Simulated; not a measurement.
Run report: GaN, single-point calculation

The run: single-point calculation of GaN (Pm-3m, 2 atoms in the cell). Method and program: DFT, r2SCAN, plane waves, PAW, no spin polarisation.

The structure was built on a prototype by a generator. The geometry comes from this level: r2SCAN. It belongs to a series of runs on one base structure; here: scf.mixing.preconditioner = kerker.

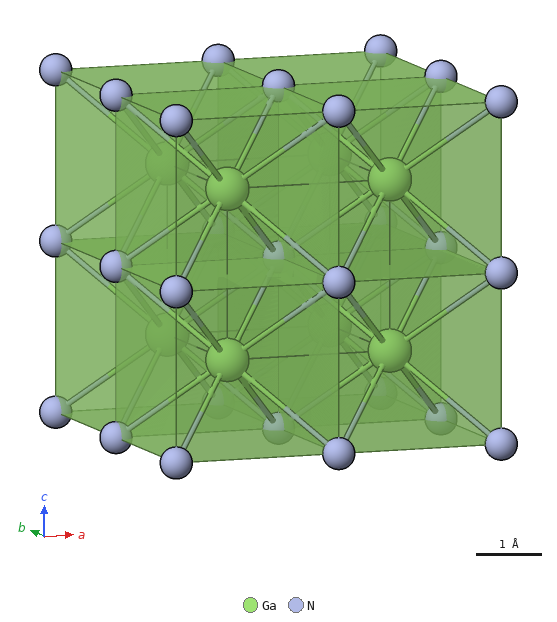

Figure 1. The structure as given in the input (polyhedral view of the cell of the calculation, seen slightly off an axis; polyhedra are completed across the faces of the cell).

### Input file
```yaml
crystal:
  lattice:
    - [2.6955546006, 0.0, 0.0]
    - [0.0, 2.6955546006, 0.0]
    - [0.0, 0.0, 2.6955546006]
  atoms:
    - { symbol: Ga, position: [0.0, 0.0, 0.0] }
    - { symbol: "N", position: [0.5, 0.5, 0.5] }
kpoints:
  mp_grid: { grid: [6, 6, 6] }
hamiltonian:
  xc: r2scan
scf:
  occupations: { method: fermi_dirac, width: 0.02 }
  n_extra_bands: 4
  mixing: { preconditioner: kerker }
output:
  forces: true
  stress: true
  eigenvalues: true
```

Machine: 4 threads of an x86-64 CPU, shared host.

Run as:
```bash
dft run input.yaml --threads 4 --pin off --max-ram 3686MiB --backend cpu --events-out ev --progress --plain --runs-dir out
```

### Log
```
scf.n_extra_bands = 4 over 9 filled bands (N_el = 18.0): the run solves 13 bands
Engine: dft, x86_64-unknown-linux-gnu
Pseudopotentials: kind: paw
Pseudopotential: Ga, paw, valence charge 13, recommended cutoff 500 eV (meta_gga), Ga.paw
Pseudopotential: N, paw, valence charge 5, recommended cutoff 500 eV (meta_gga), N.paw
Functional definition: r2SCAN
  parameter k0 = 0.174
  parameter k1 = 0.065
  parameter a1 = 4.9479
  exchange = r2scan_x(k0 = k0, k1 = k1, a1 = a1)
  correlation = r2scan_c
Crystal: 2 atoms, lattice volume = 19.586 Å³
Basis set: ecut = 500 eV, 485 PW (Γ), exchange–correlation on 80×80×80 points (64 copies of the dense FFT grid, shifted against one another)
Bands: 13, of which v1, the nominal top of the filled ones, is band 9 counted from 1 (8 counted from 0)
Symmetry: 48 space group operations
Space group: Pm-3m (ITA 221), of the structure as read, at distance tolerance 2.7e-5 Å
k-points: 20 of 216
Non-local potential: Ga, projectors of the file, l = 0: 2, l = 1: 2, l = 2: 3, l = 3: 1
Non-local potential: N, projectors of the file, l = 0: 2, l = 1: 2, l = 2: 1
PAW form: soft (Blöchl's): semilocal exchange-correlation on the pseudo side does not see the compensation charge
PAW frozen core: Ga, regenerated for the run's functional (the file was generated under x = pbe(κ = 0.804, μ = 0.2195149727645171), c = pbe(β = 0.06672455060314922))
PAW frozen core: N, regenerated for the run's functional (the file was generated under x = pbe(κ = 0.804, μ = 0.2195149727645171), c = pbe(β = 0.06672455060314922))
PAW one-centre angular grid: Ga, 590 points (default); XC on 160 Gauss nodes
PAW one-centre angular grid: N, 302 points (default); XC on 160 Gauss nodes
Initial density: superposition of atomic densities (neutral atoms: chi_scale 0, normalization atom), corrected by the library's trained network
Initial wavefunctions: pseudopotential atomic-orbital guess
Functional: x = r2scan, c = r2scan; τ floored in thin density (d = 2e-4 eV/Å³)
SCF iter   1: F=—  HF=-4172.653549 eV  |F-HF|=—  |Δ(HF+E_count)|=         —  Δρ=1.25e-2  dr2=1.23e-2  dr2_τ=4.12e-2  ethr=1.77e-3  ⟨swp⟩=4.7  Hψ=1409  notcnv=0
SCF iter   2: F=—  HF=-4172.714343 eV  |F-HF|=—  |Δ(HF+E_count)|=   6.08e-2  Δρ=6.73e-3  dr2=6.90e-3  dr2_τ=1.54e-4  ethr=6.82e-5  ⟨swp⟩=2.1  Hψ=684  notcnv=0
SCF iter   3: F=—  HF=-4172.714337 eV  |F-HF|=—  |Δ(HF+E_count)|=   6.19e-6  Δρ=4.01e-3  dr2=1.78e-3  dr2_τ=7.39e-5  ethr=3.83e-5  ⟨swp⟩=2.6  Hψ=394  notcnv=0
SCF iter   4: F=—  HF=-4172.714571 eV  |F-HF|=—  |Δ(HF+E_count)|=   2.34e-4  Δρ=5.72e-4  dr2=2.71e-5  dr2_τ=3.00e-6  ethr=9.89e-6  ⟨swp⟩=2.1  Hψ=409  notcnv=0
SCF iter   5: F=—  HF=-4172.714594 eV  |F-HF|=—  |Δ(HF+E_count)|=   2.24e-5  Δρ=1.65e-4  dr2=6.89e-6  dr2_τ=1.32e-7  ethr=1.51e-7  ⟨swp⟩=2.5  Hψ=431  notcnv=0
SCF iter   6: F=—  HF=-4172.714595 eV  |F-HF|=—  |Δ(HF+E_count)|=   1.45e-6  Δρ=5.62e-5  dr2=5.18e-7  dr2_τ=7.67e-8  ethr=3.83e-8  ⟨swp⟩=2.0  Hψ=383  notcnv=0
SCF iter   7: F=-4172.714595 eV  HF=-4172.714595 eV  |F-HF|=1.75e-8  |Δ(HF+E_count)|=   5.52e-9  Δρ=1.15e-5  dr2=1.36e-8  dr2_τ=2.13e-9  ethr=5.56e-10  ⟨swp⟩=5.2  Hψ=1257  notcnv=0
SCF 1 converged in 7 iterations: F = -4172.714595 eV  dr2 = 1.36e-8
  greatest PAW one-centre occupation: 0.996 electrons in one spin orbital (limit 2), on the Ga atom at site 0 (counted from 0), in its partial waves of l = 2
SCF converged after 7 iterations
Free energy (F): -4172.714595 eV
Harris-Foulkes:  -4172.714595 eV  (|F-HF|=1.75e-8)
Internal energy: -4172.711546 eV  (E = F + TS)
E sigma→0 (E₀):  -4172.713070 eV
Entropy (-TS):   -0.003050 eV (-1.525 meV/atom)
Fermi energy:    13.478870 eV
--- Per-component energies (eV) ---
  E_band       = 26.796402
  E_kinetic    = 244.083454
  E_local      = -1666.819413  (includes V_loc(G=0)·N_el)
  E_nonlocal   = 477.814995
  E_hartree    = 779.830165
  E_xc         = -120.506065
  E_vxc        = -141.923613  (∫ρ·V_xc dr)
  E_paw        = -2137.762884  (= ΣΔE_a)
  E_vpaw       = -453.777364  (= ΣTr[D̂ρ^β])
  E_aug_tail   = -0.000025  (compensation charges beyond the density's cutoff)
  E_vtau       = 7.756914  (kinetic-family band-sum trace: ∫τ·v_τ [+ j·A + Jᵃ·Aᵃ] dr)
  E_ewald      = -1748.669137
  E_core_change = -0.682634  (= ΣΔE_core)
  E_smearing   = -0.003050  (= −TS)
  E_closure    = -0.000000  (closes the sum)
  Σ components = -4172.714595   (vs F -4172.714595, Δ=0.00e0)
--- Forces (eV/Å), atoms counted from 1 ---
  atom   1  Ga    -0.00000000     0.00000000     0.00000000
  atom   2  N      0.00000000     0.00000000     0.00000000
  max |Σ_I F_I| component: 7.13e-30 eV/Å
--- Stress (GPa, compression-positive) ---
        0.448870       0.000000       0.000000
       -0.000000       0.448870       0.000000
        0.000000       0.000000       0.448870
  P = ⅓ Tr σ = 0.4489 GPa (4.489 kbar)
--- Band table (eV; the first three rows and the last of 20) ---
  k-point 0: bands = ["-5.1134", "-2.8607", "-2.8607", "-2.3098", "-2.3098", "-2.3098", "11.8450", "11.8450", "11.8450", "11.9938", "23.8345", "23.8345", "28.4158"]
  k-point 1: bands = ["-4.6679", "-2.8485", "-2.7750", "-2.3605", "-2.3605", "-2.3056", "8.5179", "12.1812", "12.1812", "14.2654", "23.2897", "24.3415", "27.6157"]
  k-point 2: bands = ["-3.5084", "-2.8241", "-2.6025", "-2.4597", "-2.4597", "-2.2971", "5.1073", "12.9378", "12.9378", "16.0278", "21.0495", "25.8579", "25.8579"]
  k-point 19: bands = ["-2.8140", "-2.8140", "-2.8140", "-2.1583", "-2.1583", "0.6109", "9.9951", "9.9951", "9.9951", "14.9968", "14.9968", "14.9968", "17.2025"]
```

### Key numbers

- outcome: converged
- space group (tolerance 0.01 Å): Pm-3m (221)
- electrons treated: 18
- free energy: −4172.7146 eV
- Fermi energy: 13.479 eV
- band gap: none (metallic)
- pressure: 0.45 GPa
- largest force (length of the vector): under 0.001 eV/Å
- wall time: 3 s (CPU time 3.2 s)
- peak memory: 0.33 GiB

Settings chosen away from the usual ones: scf.mixing.preconditioner = kerker.
